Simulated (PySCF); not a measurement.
**C5H13PSi: density, localisation and related maps**

The calculation's input:

```
{"job": {"kind": "nmr", "xc": "PBE0", "basis": "pcSseg-1"}, "charge": 0, "multiplicity": 1}
C     -2.582430     0.767212    -0.613008
C     -1.155142     0.239654    -0.608639
C     -0.958336    -1.017296     0.236042
C      0.546738    -1.237570     0.320666
C      1.208301     0.103300     0.666843
Si     2.930816     0.322494    -0.121369
P      0.070099     1.478385     0.072814
H     -2.911245     0.987422     0.401622
H     -3.258974     0.029376    -1.042168
H     -2.649835     1.681286    -1.199815
H     -0.847939     0.028067    -1.642007
H     -1.367589    -0.852099     1.236602
H     -1.466865    -1.877291    -0.204929
H      0.802967    -1.994792     1.063597
H      0.905246    -1.591682    -0.649606
H      1.286711     0.214230     1.752178
H      3.782242    -0.801613     0.278927
H      3.510727     1.584262     0.335123
H      2.774176     0.326141    -1.577066
H     -0.624816     1.621193     1.291158
```

Launched as:

```sh
OMP_NUM_THREADS=1 python probes_run.py task.json out
```

Geometry: GFN2-xTB.

Computed with PBE0/pcSseg-1, SCF density, gas phase, non-relativistic in PySCF 2.14.0.

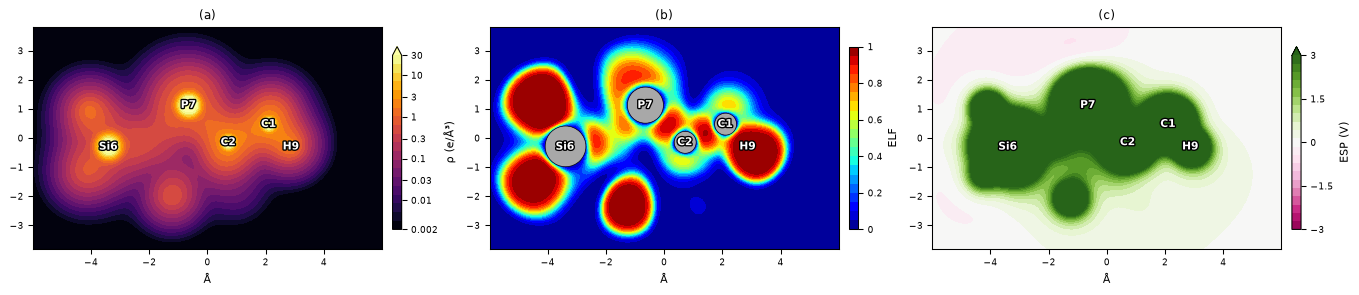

Figure 1. (a) electron density; (b) ELF; (c) molecular electrostatic potential on the plane of atoms C1, C2 and P7. Grey discs cover the atomic cores in the ELF map.

What does the map show?

Atoms in the plane: C, Si, P and H. C–C (1.52 Å): ρ at the midpoint is about 1.6 e/Å³; the ELF peaks at about 0.95 between the atoms (localised, covalent bonding). C–P (1.87 Å): the density is about 1.1 e/Å³ at the midpoint; the ELF peaks at about 0.95 between the atoms: localised, covalent bonding. C–H (1.09 Å): the density is about 2 e/Å³ at the midpoint; the ELF climbs to about 1 towards the hydrogen, as it does in any bond to H: a covalent bond by its length. The ELF also peaks beside P7, away from the bonds: lone-pair regions. In this plane, outside the dense part of the molecule, the potential is most negative (−0.4 V) near P7.

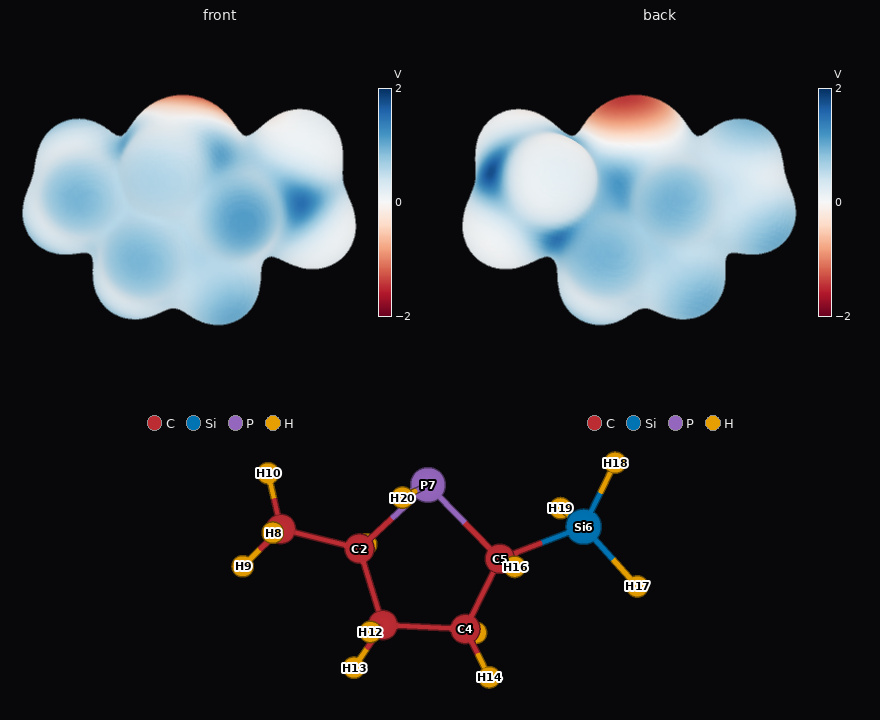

Figure 2. The molecular electrostatic potential painted on the density surface at 0.004 e/bohr³, seen from the front and from behind; red is negative and blue positive. The bare structure is drawn below in the same view.

Where is the surface potential most negative and most positive?

The most negative region (about −1.3 V, or −30 kcal/mol for a unit charge) lies over P7, the most positive (about +1.5 V, or +35 kcal/mol for a unit charge) over Si6.

The PBE0/pcSseg-1 NMR shielding run behind this (20 atoms in its input) needed 1.9 min (wall time) on one thread (processor not recorded).
